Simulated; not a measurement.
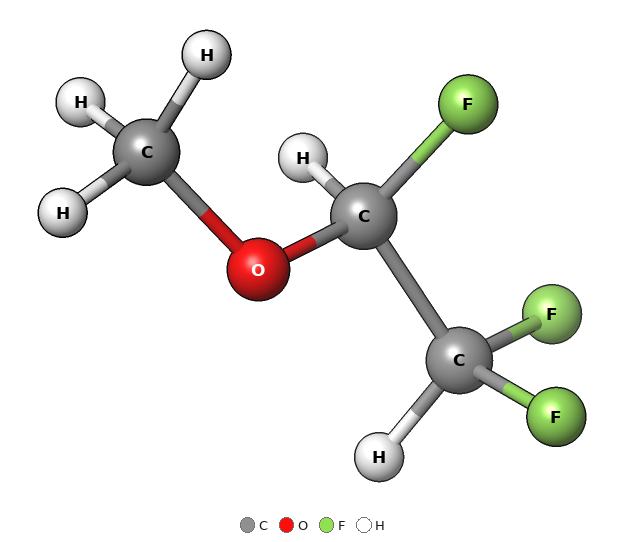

The picture shows the input geometry.

Input file:

```yaml
crystal:
  periodic: [false, false, false]
  atoms:
    - {symbol: C, position_ang: [-1.244177, -0.758268, 1.220927]}
    - {symbol: O, position_ang: [-0.089656, -0.034217, 0.837296]}
    - {symbol: C, position_ang: [0.074334, 0.079509, -0.508488]}
    - {symbol: F, position_ang: [-0.892590, 0.879633, -1.067459]}
    - {symbol: C, position_ang: [1.440787, 0.701475, -0.759185]}
    - {symbol: F, position_ang: [1.693649, 0.685733, -2.087586]}
    - {symbol: F, position_ang: [1.463897, 1.979253, -0.341520]}
    - {symbol: H, position_ang: [-1.248849, -1.753040, 0.759558]}
    - {symbol: H, position_ang: [-1.203165, -0.862636, 2.303359]}
    - {symbol: H, position_ang: [-2.154470, -0.223782, 0.939948]}
    - {symbol: H, position_ang: [0.010542, -0.891905, -1.022401]}
    - {symbol: H, position_ang: [2.226696, 0.143045, -0.240549]}
basis:
  gaussian: {orbitals: "6-31G*"}
hamiltonian: {xc: {name: r2SCAN}, dispersion: d4}
md: {timestep: 1 fs, n_steps: 20, ensemble: nvt_nose_hoover, temperature: 500, initial_velocities: maxwell_boltzmann, seed: 92}
```

Command:

```sh
dft run in.yaml --threads 4 --pin off --events-out ev --progress --plain --max-ram 11315MiB
```

What the program printed (its end):

```
mean field -13382.67249874 eV, -491.8041432276 hartree, gradient 2.7e-5 eV, S^2 0.000000; 1 other end points of the search recorded, 0 dependent functions left out
the calculation of the forces begins
reference -13382.67250441 eV, -491.8041434358 hartree; 29, 29 occupied and 86, 86 virtual orbitals, 1236 factors
md step    20: t =    20.00 fs  T =   254.7 K  F+E_penalty+E_count = -13382.72562371 eV  E_kin = 0.329235 eV  conserved = -13382.40169345 eV  (47 SCF iters, 3 dispersion substeps)
Total energy: -13382.72562937 eV, -491.8060957423 hartree
Atom 0 at    -1.261887    -0.751880     1.259751 Å, force    -0.044415     0.612687     0.603455 eV/Å
Atom 1 at    -0.086424    -0.025657     0.900894 Å, force    -0.761827     0.588923    -1.097243 eV/Å
Atom 2 at     0.045222     0.050915    -0.477552 Å, force     1.822864     1.275233    -0.638118 eV/Å
Atom 3 at    -0.888846     0.872068    -1.160710 Å, force     0.507109    -0.856981     1.098582 eV/Å
Atom 4 at     1.469089     0.697794    -0.742296 Å, force    -1.058543    -1.756694    -1.569225 eV/Å
Atom 5 at     1.677473     0.742555    -2.132185 Å, force    -0.348123    -0.180375     1.031725 eV/Å
Atom 6 at     1.482539     1.952620    -0.316787 Å, force     0.396846     0.435455     0.682052 eV/Å
Atom 7 at    -1.220446    -1.694654     0.790175 Å, force    -0.186817    -1.491203    -0.939106 eV/Å
Atom 8 at    -1.189839    -0.950165     2.313569 Å, force     0.022914     0.168957     0.734010 eV/Å
Atom 9 at    -2.223335    -0.262511     1.043446 Å, force     0.367710     0.276103    -0.169726 eV/Å
Atom 10 at     0.060363    -0.936195    -0.962118 Å, force    -0.489844    -0.075585    -0.014915 eV/Å
Atom 11 at     2.256362     0.001365    -0.355101 Å, force    -0.227875     1.003479     0.278510 eV/Å
Dipole moment:    -0.129380    -0.600616     0.351985 e Å
```

The run converged.
